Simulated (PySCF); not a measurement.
# C6H14BFSi: what the fields show

```tsv
atom	x (Å)	y (Å)	z (Å)
B	0.0511	1.9820	0.6397
C	-0.5502	0.5043	0.4158
C	-1.7377	0.5009	-0.5645
C	-2.3326	-0.8622	-0.7179
C	-3.4737	-1.2417	-0.1735
C	0.6139	-0.3552	-0.0988
C	1.8116	-0.0750	0.7938
F	1.8266	1.3286	0.9907
Si	3.5225	-0.5835	0.0904
H	0.2951	2.6176	-0.3165
H	-0.1529	2.5427	1.6484
H	-0.9046	0.0598	1.3531
H	-1.3960	0.8673	-1.5354
H	-2.4941	1.1917	-0.1872
H	-1.7532	-1.5659	-1.3026
H	-3.8621	-2.2402	-0.2874
H	-4.0739	-0.5618	0.4092
H	0.8473	-0.0711	-1.1279
H	0.3958	-1.4240	-0.0750
H	1.6304	-0.4800	1.7961
H	3.6560	0.0368	-1.2250
H	3.5288	-2.0427	-0.0034
H	4.5473	-0.1013	1.0124
```

Geometry: GFN2-xTB.

Method: PySCF, PBE0/pcSseg-1, SCF density, gas phase, non-relativistic.

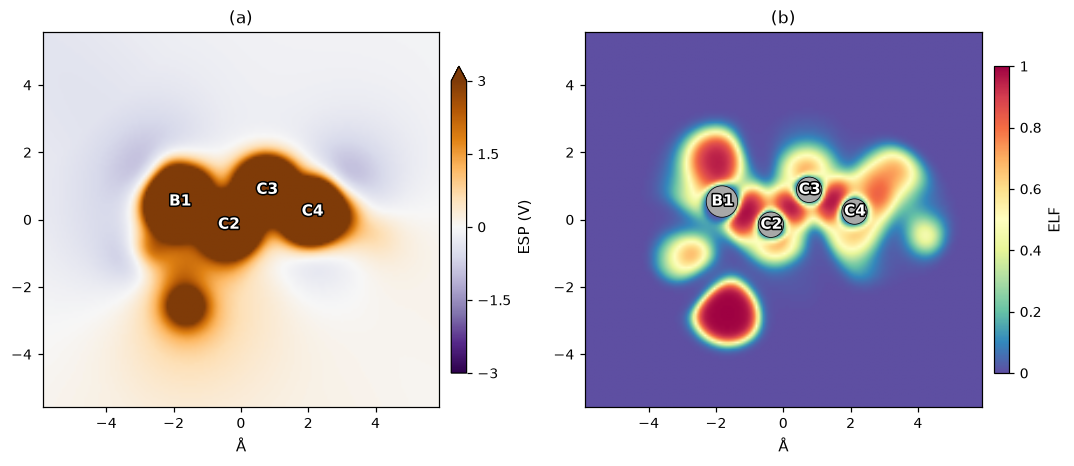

Figure 1. (a) molecular electrostatic potential; (b) electron localisation function on the plane of atoms C2, C3 and C4. Grey discs cover the atomic cores in the ELF map.

### Read the bonding off the picture.

The plane passes through B and C nuclei. C–B (1.61 Å): the ELF peaks at about 1 between the atoms (localised, covalent bonding). C–C (1.50 Å): the ELF peaks at about 0.95 between the atoms; a covalent bond. In this plane, outside the dense part of the molecule, the potential is most negative (−0.9 V) near C4.

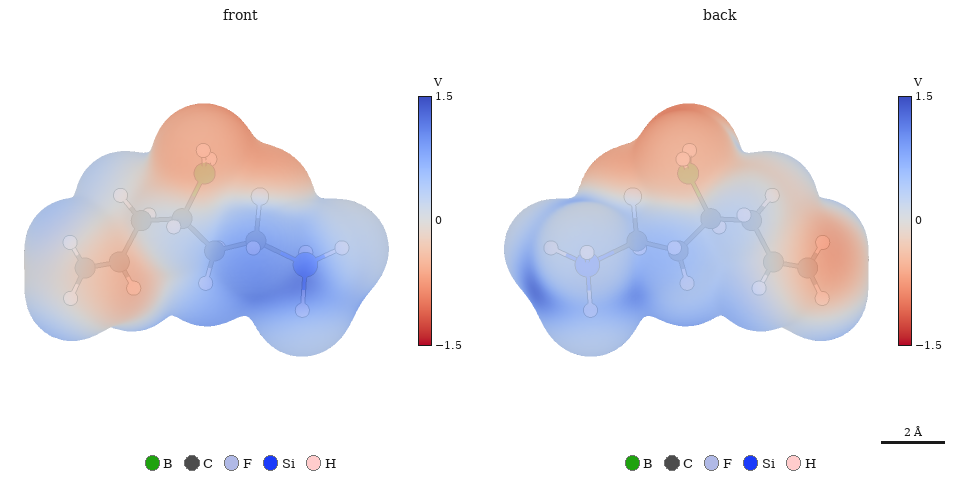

Figure 2. The electrostatic potential painted on the density surface at 0.001 e/bohr³, seen from the front and from behind; the colour scale runs from red (negative) to blue (positive).

### Describe the electrostatic potential map.

The most negative region (about −0.8 V) lies over H11, the most positive (about +1.1 V) over Si9.

### How polar is the molecule by this calculation?

Its dipole moment is 2.90 D.

Cost: the PBE0/pcSseg-1 NMR shielding run behind this (23 atoms in its input) took 56 s of wall time on one thread of Arm Neoverse V2, with a peak memory of 1.1 GiB. The host was shared with other jobs.
